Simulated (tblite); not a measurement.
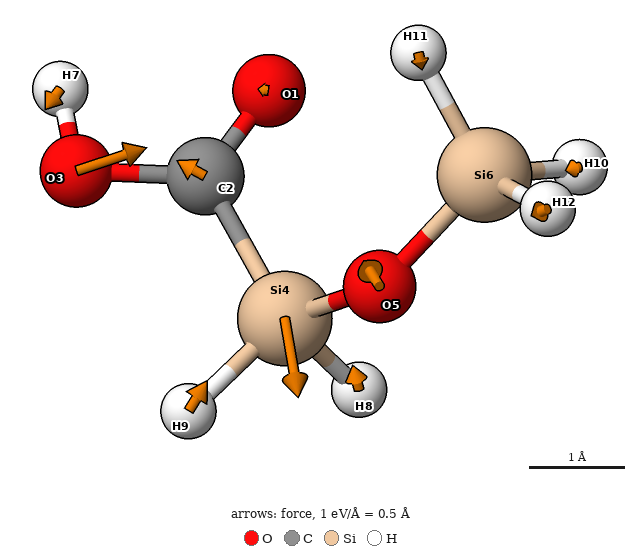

Starting geometry of CH$_{6}$O$_{3}$Si$_{2}$ with the computed forces as orange arrows. The picture is a ball-and-stick view, seen from a free direction.

These are results of GFN2-xTB geometry optimisation, gas phase in tblite, not measurements. 

**Is this structure relaxed? If not, where do the atoms go?**

It isn't relaxed: the largest force vector, on Si4, is 1.98 eV/Å. The final displacements have little in common with the starting forces (cosine between the two patterns 0.25). After 92 geometry steps the energy has fallen by 8.01 kcal/mol. The largest move after the best rigid fit is that of O1, 0.87 Å. By element the largest moves are O 0.87 Å, H 0.60 Å, Si 0.16 Å, C 0.16 Å. Among the contacts that change: Si4–O5 1.662 → 1.606 Å, Si4–H9 1.504 → 1.459 Å, Si4–H8 1.493 → 1.460 Å, O5–Si6 1.666 → 1.634 Å. Among the angles between lasting bonds that change: Si4–O5–Si6 136.2° → 159.8°, H8–Si4–H9 104.9° → 114.8°, O3–C2–Si4 120.0° → 112.2°. Among other motions, groups turn about C2–Si4 by about 55°, Si4–O5 by about 35°, O5–Si6 by about 35°. The run took 0.8 s on 1 thread of Arm Neoverse N1 (shared host).
